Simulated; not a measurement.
# The band structure of GaN

A single layer of GaN with a hexagonal cell, flat, with a = 3.179 Å in the plane. These bands were computed with PBEsol (a plane-wave cutoff of 420 eV and 9 × 9 × 1 k-points). Dots are the computed points. Zero is the top of the valence band.

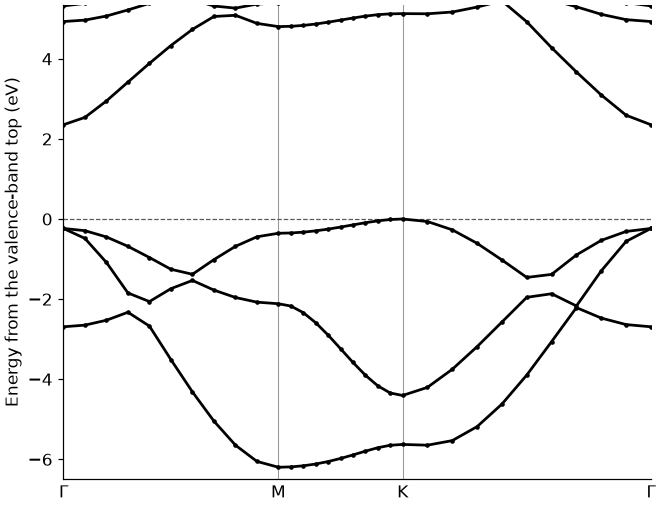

On the lines shown, the highest filled state is at K, the lowest empty one at Γ. That makes an indirect gap of 2.35 eV. Vertical transitions start at 2.59 eV, at Γ. The top valence bands (3 of them) reach down to −6.2 eV. PBEsol as a rule gives too small a gap, so the measured one is probably larger.

Cost of the run (SCF and bands, PBEsol, GaN, 2 atoms, k-mesh 9×9×1, cutoff 420 eV): 1.5 s of wall time on 8 threads of Arm Neoverse V1, shared host.
